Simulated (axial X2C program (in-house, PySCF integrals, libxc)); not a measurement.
## Relativistic diatomic calculation, with input and output: FrN⁻

System: FrN⁻, single determinant with Ω = 3/2.
Method: PBE0, two-component X2C with atomic mean-field Coulomb and Gaunt terms, Fr dyall-acv3z, N dyall-av3z (cores contracted) (axial X2C program (in-house, PySCF integrals, libxc)).

## Summary

```tsv
quantity	value
outcome	converged; a filled level lies above zero
bond length rₑ	2.897 Å
ωₑ	212.4 cm⁻¹
energy at the minimum	−24335.23376 hartree
depth below the fragments	0.99 eV
hardware	1 thread of Arm Neoverse V2, 24 GiB of memory available, shared host
wall time	10 s
peak memory	1.1 GiB
```

## Remarks

The highest filled level (PBE0, up to 0.39 eV) lies above zero. That is common for anions, where the functional's self-interaction leaves the outer electrons unbound; only the finite basis holds them, so such levels depend on it. Limits: 5 of the 10 points asked for were kept.

## Input file
```
{"zs": [87, 7], "q": -1, "bas": ["dyall-acv3z", "dyall-av3z"], "levels": ["PBE0", "HF", "B97-3"], "cc": true, "r0": 2.78, "thr": -2.0, "nmax": 90, "npts": 10, "nst": 2, "ntry": 6}
```

The line is the task of a batch: nuclear charges, charge, bases, the levels to run, a first guess of the distance and further settings. This report covers PBE0 with spin-orbit coupling. The log is that of the reference distance 2.905 Å, started from orbitals converged before.

The run was one of a batch that the task file lists, launched with:
```bash
python <driver script> task.json out
```

## The program's output
```
two-component X2C + atomic mean field  PBE0
basis functions 247  fitting functions 1257  grid points 5088
iter        total energy     max residual
   1     -24335.233761280     3.68e-05
   2     -24335.233761288     1.14e-05
converged
one-electron -33353.05072302  Coulomb 9377.66160722  exact exchange -109.73860067  xc functional -336.06625540  nuclear repulsion 110.93594542  atomic mean-field constant -24.97573484
```

## The points of the curve

```csv
R (Å),E (hartree),"dipole (D; origin at the first atom, positive when the second is positive)",highest filled (eV),lowest empty (eV)
2.731,−24335.232370,2.39,0.39,0.92
2.818,−24335.233480,1.66,0.38,0.93
2.905,−24335.233761,1.01,0.37,0.94
3.007,−24335.233347,0.28,0.36,0.95
3.108,−24335.232395,−0.36,0.35,0.96
```

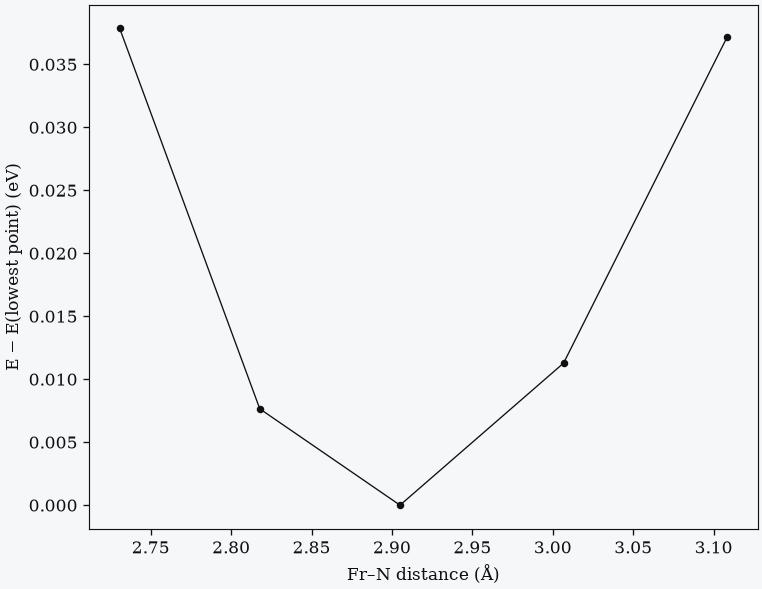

Fig. 1: Energy at 5 bond lengths, for one set of occupations held fixed; the line joins the points. A polynomial of degree 3 through 5 points gives rₑ = 2.897 Å, ωₑ = 212.4 cm⁻¹ and Bₑ = 0.1524 cm⁻¹. The minimum lies 0.99 eV below Fr⁻ + N, each computed as one determinant at the same level.

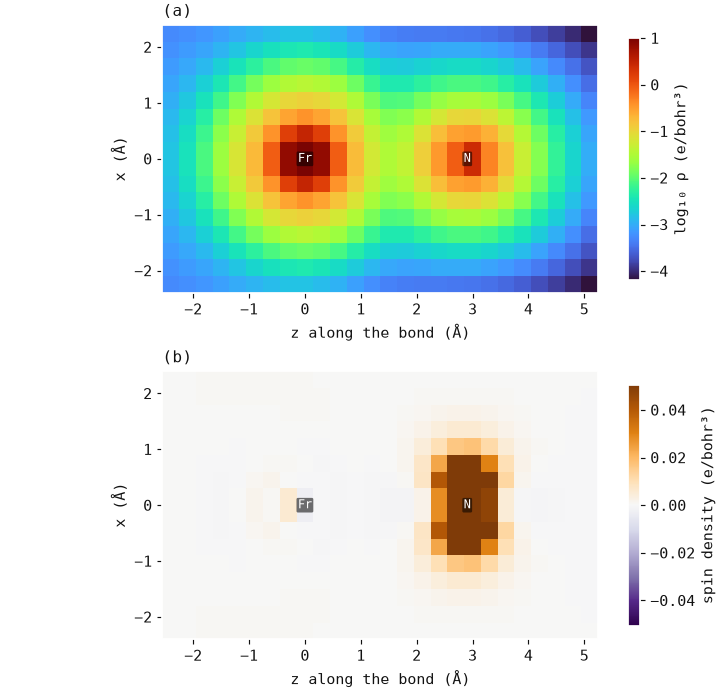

Fig. 2: (a) electron density on a logarithmic scale; (b) spin density, in a plane that holds the axis, at 2.90 Å, on points 0.3 Å apart (one half computed, the other mirrored); the structure near the nuclei is finer than these points.

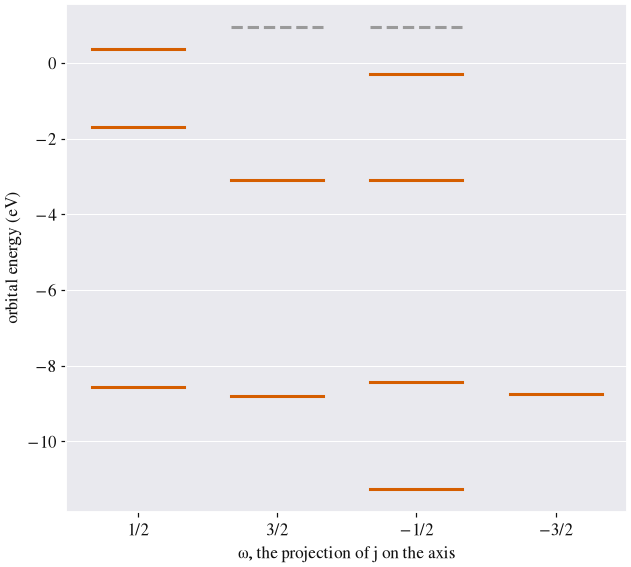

Fig. 3: Orbital energies near the frontier at 2.90 Å, filled (solid) and empty (dashed). The highest filled spinor (1/2; 76 % Fr s, 20 % Fr p) lies at 0.37 eV, the lowest empty one (−1/2; 100 % Fr p) at 0.94 eV. A filled level above zero is held only by the finite basis .
